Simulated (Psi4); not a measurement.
## Run report: C$_{4}$H$_{8}$O$_{2}$, single-point calculation

System: C$_{4}$H$_{8}$O$_{2}$ (1,3-dioxane).
Method: HSE06/6-31G*, RKS (Psi4 1.11).

A bond length was changed on purpose from its optimised value.

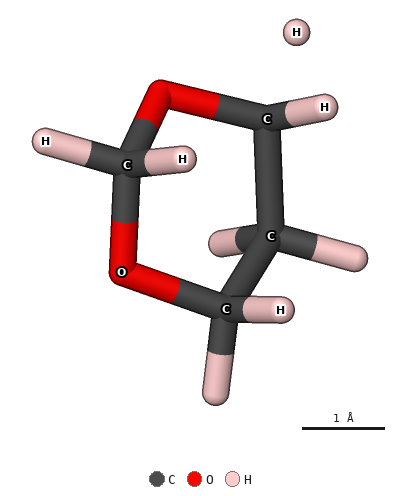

Figure 1. The structure (stick view, seen at a tilt). Sticks are drawn by distance; a stretched bond gets none, so the picture shows separate pieces.

## Results in brief

| quantity | value |
| --- | --- |
| outcome | converged |
| total energy | −307.266696 hartree |
| basis functions | 100 |
| HOMO | −7.02 eV |
| LUMO | −0.21 eV |
| dipole moment | 2.00 D |
| hardware | 1 thread of AMD EPYC (Zen 3), 24 GiB of memory available, shared host |
| wall time | 77 s |
| peak memory | 1.2 GiB |

## Input file (input.inp)
```
memory 2.2 GB

molecule geom {
  0 1
  C     -0.765093     0.683161    -0.252683
  C      0.358767     1.680521    -0.038323
  O      1.589547     1.135751    -0.471673
  C      1.856817    -0.065969     0.182607
  O      0.898397    -1.047459    -0.065943
  C     -0.374003    -0.634179     0.391837
  H     -0.918383     0.532471    -1.324663
  H     -1.698473     1.058531     0.177167
  H      0.204917     2.599741    -0.605083
  H      0.430277     1.944381     1.029457
  H      1.922077     0.115861     1.272267
  H      2.807347    -0.437649    -0.198183
  H     -1.421490    -1.835220     0.021130
  H     -0.351633    -0.525539     1.488467
  units angstrom
  symmetry c1
  no_reorient
  no_com
}

set basis 6-31G*
set puream true
set e_convergence 1e-09
set d_convergence 1e-08
set scf_type pk
set dft_radial_points 99
set dft_spherical_points 590

energy("hse06")
```

Run as:
```bash
psi4 -i input.inp -o input.out -n 1
```

## Log
```
Psi4 1.11 release

   => Loading Basis Set <=

    Name: 6-31G*
    Role: ORBITAL
    Keyword: BASIS

         ---------------------------------------------------------
                                   SCF
                              RKS Reference
                        1 Threads,   2098 MiB Core
         ---------------------------------------------------------

  ==> Geometry <==

    Molecular point group: c1
    Full point group: C1

    Geometry (in Angstrom), charge = 0, multiplicity = 1:

       Center              X                  Y                   Z               Mass
    ------------   -----------------  -----------------  -----------------  -----------------
         C           -0.765093000000     0.683161000000    -0.252683000000    12.000000000000
         C            0.358767000000     1.680521000000    -0.038323000000    12.000000000000
         O            1.589547000000     1.135751000000    -0.471673000000    15.994914619570
         C            1.856817000000    -0.065969000000     0.182607000000    12.000000000000
         O            0.898397000000    -1.047459000000    -0.065943000000    15.994914619570
         C           -0.374003000000    -0.634179000000     0.391837000000    12.000000000000
         H           -0.918383000000     0.532471000000    -1.324663000000     1.007825032230
         H           -1.698473000000     1.058531000000     0.177167000000     1.007825032230
         H            0.204917000000     2.599741000000    -0.605083000000     1.007825032230
         H            0.430277000000     1.944381000000     1.029457000000     1.007825032230
         H            1.922077000000     0.115861000000     1.272267000000     1.007825032230
         H            2.807347000000    -0.437649000000    -0.198183000000     1.007825032230
         H           -1.421490000000    -1.835220000000     0.021130000000     1.007825032230
         H           -0.351633000000    -0.525539000000     1.488467000000     1.007825032230

  Running in c1 symmetry.

  Rotational constants: A =      0.16477  B =      0.11696  C =      0.07539 [cm^-1]
  Rotational constants: A =   4939.71807  B =   3506.48065  C =   2260.15983 [MHz]
  Nuclear repulsion =  264.365985003090714

  Charge       = 0
  Multiplicity = 1
  Electrons    = 48
  Nalpha       = 24
  Nbeta        = 24

  ==> Algorithm <==

  SCF Algorithm Type is PK.
  DIIS enabled.
  MOM disabled.
  Fractional occupation disabled.
  Guess Type is SAD.
  Energy threshold   = 1.00e-09
  Density threshold  = 1.00e-08
  Integral threshold = 1.00e-12

  ==> Primary Basis <==

  Basis Set: 6-31G*
    Blend: 6-31G*
    Number of shells: 52
    Number of basis functions: 100
    Number of Cartesian functions: 106
    Spherical Harmonics?: true
    Max angular momentum: 2

  ==> DFT Potential <==

   => LibXC <=

    Version 7.1.2

   => Composite Functional: HSE06 <=

    HSE06 Hyb-GGA Exchange-Correlation Functional

    Deriv               =              1
    GGA                 =           TRUE
    Meta                =          FALSE

    Exchange Hybrid     =           TRUE
    MP2 Hybrid          =          FALSE

   => Exchange Functionals <=

    1.0000   short-range part of the PBE (default w=0 gives PBEh) [omega = 0.1100]
    -0.2500   short-range part of the PBE (default w=0 gives PBEh) [omega = 0.1100]

   => Exact (HF) Exchange <=

    -0.2500            HF,LR [omega = 0.1100]
    0.2500               HF

   => Correlation Functionals <=

    1.0000   Perdew, Burke & Ernzerhof

   => LibXC Density Thresholds  <==

    XC_HYB_GGA_XC_HSE06:  1.00E-15

   => Molecular Quadrature <=

    Radial Scheme          =       TREUTLER
    Pruning Scheme         =           NONE
    Nuclear Scheme         =       TREUTLER

    Blocking Scheme        =         OCTREE
    BS radius alpha        =              1
    Pruning alpha          =              1
    Radial Points          =             99
    Spherical Points       =            590
    Total Points           =         754743
    Total Blocks           =           5276
    Max Points             =            256
    Max Functions          =             99
    Weights Tolerance      =       1.00E-15

  ==> Integral Setup <==

  Using in-core PK algorithm.
   Calculation information:
      Number of atoms:                  14
      Number of AO shells:              52
      Number of primitives:            122
      Number of atomic orbitals:       106
      Number of basis functions:       100

      Integral cutoff                 1.00e-12
      Number of threads:                 1

  Performing in-core PK
  Using 38261325 doubles for integral storage.
  We computed 909823 shell quartets total.
  Whereas there are 950131 unique shell quartets.

  Computing range-separated integrals for PK
  We computed 909823 wK shell quartets total.
  Whereas there are 950131 wK unique shell quartets.

  ==> DiskJK: Disk-Based J/K Matrices <==

    J tasked:                  Yes
    K tasked:                  Yes
    wK tasked:                 Yes
    Omega:               1.100E-01
    Memory [MiB]:              762
    Schwarz Cutoff:          1E-12

  Cached 33.3% of DFT collocation blocks in 0.616 [GiB].

  Minimum eigenvalue in the overlap matrix is 4.4910038358E-03.
  Reciprocal condition number of the overlap matrix is 7.9820722958E-04.
    Using symmetric orthogonalization.

  ==> Pre-Iterations <==

  SCF Guess: Superposition of Atomic Densities via on-the-fly atomic UHF (no occupation information).

   -------------------------
    Irrep   Nso     Nmo
   -------------------------
     A        100     100
   -------------------------
    Total     100     100
   -------------------------

  ==> Iterations <==

                        Total Energy        Delta E     RMS |[F,P]|

   @RKS iter SAD:  -306.80226231150374   -3.06802e+02   0.00000e+00
   @RKS iter   1:  -306.98743221980760   -1.85170e-01   7.24241e-03 DIIS/ADIIS
   @RKS iter   2:  -306.77071317798675    2.16719e-01   9.61593e-03 DIIS/ADIIS
   @RKS iter   3:  -307.26311941139863   -4.92406e-01   8.60288e-04 DIIS/ADIIS
   @RKS iter   4:  -307.26593998755385   -2.82058e-03   4.02559e-04 DIIS/ADIIS
   @RKS iter   5:  -307.26664153562666   -7.01548e-04   1.10910e-04 DIIS/ADIIS
   @RKS iter   6:  -307.26669177242206   -5.02368e-05   3.19770e-05 DIIS
   @RKS iter   7:  -307.26669554314191   -3.77072e-06   7.09943e-06 DIIS
   @RKS iter   8:  -307.26669575698025   -2.13838e-07   1.54941e-06 DIIS
   @RKS iter   9:  -307.26669576569782   -8.71756e-09   4.79941e-07 DIIS
   @RKS iter  10:  -307.26669576681098   -1.11316e-09   4.73733e-08 DIIS
   @RKS iter  11:  -307.26669576681712   -6.13909e-12   2.87074e-08 DIIS
   @RKS iter  12:  -307.26669576681110    6.02540e-12   9.08206e-09 DIIS
  Energy and wave function converged.

  ==> Post-Iterations <==

   Electrons on quadrature grid:
      Ntotal   =   47.9999984605 ; deviation = -1.540e-06

    Orbital Energies [Eh]
    ---------------------

    Doubly Occupied:

       1A    -19.218428     2A    -19.215112     3A    -10.305332
       4A    -10.304582     5A    -10.266670     6A    -10.218864
       7A     -1.099287     8A     -1.027744     9A     -0.805828
      10A     -0.686388    11A     -0.674015    12A     -0.585271
      13A     -0.511662    14A     -0.501117    15A     -0.480660
      16A     -0.456005    17A     -0.439860    18A     -0.405655
      19A     -0.375613    20A     -0.350146    21A     -0.328348
      22A     -0.297854    23A     -0.268012    24A     -0.258120

    Virtual:

      25A     -0.007642    26A      0.098788    27A      0.119805
      28A      0.125212    29A      0.129944    30A      0.143500
      31A      0.157498    32A      0.164010    33A      0.178582
      34A      0.193873    35A      0.235701    36A      0.253327
      37A      0.261175    38A      0.271009    39A      0.520725
      40A      0.525484    41A      0.529271    42A      0.542627
      43A      0.550380    44A      0.587604    45A      0.593346
      46A      0.627282    47A      0.671880    48A      0.708628
      49A      0.718751    50A      0.790308    51A      0.802958
      52A      0.841168    53A      0.849937    54A      0.877039
      55A      0.889958    56A      0.898574    57A      0.918333
      58A      0.941232    59A      0.954752    60A      1.020572
      61A      1.049377    62A      1.092711    63A      1.144386
      64A      1.182169    65A      1.293250    66A      1.312509
      67A      1.370889    68A      1.408032    69A      1.422807
      70A      1.520284    71A      1.528487    72A      1.595830
      73A      1.672683    74A      1.733478    75A      1.783582
      76A      1.817768    77A      1.835204    78A      1.915334
      79A      1.972240    80A      1.984363    81A      1.997482
      82A      2.028344    83A      2.074488    84A      2.109602
      85A      2.157045    86A      2.180144    87A      2.206486
      88A      2.247899    89A      2.350932    90A      2.399303
      91A      2.461890    92A      2.462305    93A      2.548811
      94A      2.551882    95A      2.701878    96A      2.716136
      97A      2.737257    98A      2.833914    99A      2.928310
     100A      2.960220

    Final Occupation by Irrep:
              A
    DOCC [    24 ]
    NA   [    24 ]
    NB   [    24 ]

  @RKS Final Energy:  -307.26669576681110

   => Energetics <=

    Nuclear Repulsion Energy =            264.3659850030907137
    One-Electron Energy =                -941.8570763430670922
    Two-Electron Energy =                 402.4796886110312926
    DFT Exchange-Correlation Energy =     -32.2552930378660179
    Empirical Dispersion Energy =           0.0000000000000000
    VV10 Nonlocal Energy =                  0.0000000000000000
    Total Energy =                       -307.2666957668110967

Computation Completed

Properties will be evaluated at   0.000000,   0.000000,   0.000000 [a0]

Properties computed using the SCF density matrix

 Multipole Moments:

 ------------------------------------------------------------------------------------
     Multipole            Electronic (a.u.)      Nuclear  (a.u.)        Total (a.u.)
 ------------------------------------------------------------------------------------

 L = 1.  Multiply by 2.5417464519 to convert [e a0] to [Debye]
 Dipole X            :        -52.0102604           51.6596680           -0.3505924
 Dipole Y            :        -26.2088940           26.7209485            0.5120545
 Dipole Z            :          1.8792497           -1.3979079            0.4813419
 Magnitude           :                                                    0.7853692

 ------------------------------------------------------------------------------------

	total time  =         75 seconds =       1.25 minutes

    Psi4 run time: 0:01:15.42
```

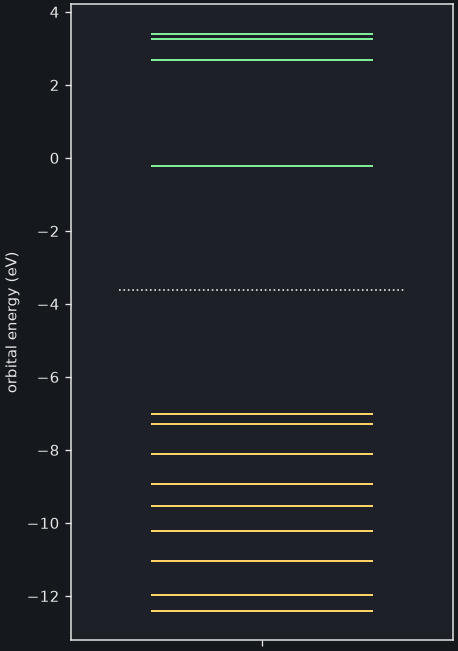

Figure 2. Orbital energies near the frontier; the dotted line parts filled from empty levels, and levels within 0.02 eV of each other stand side by side. Highest filled −7.02 eV, lowest empty −0.21 eV, 6.81 eV apart.
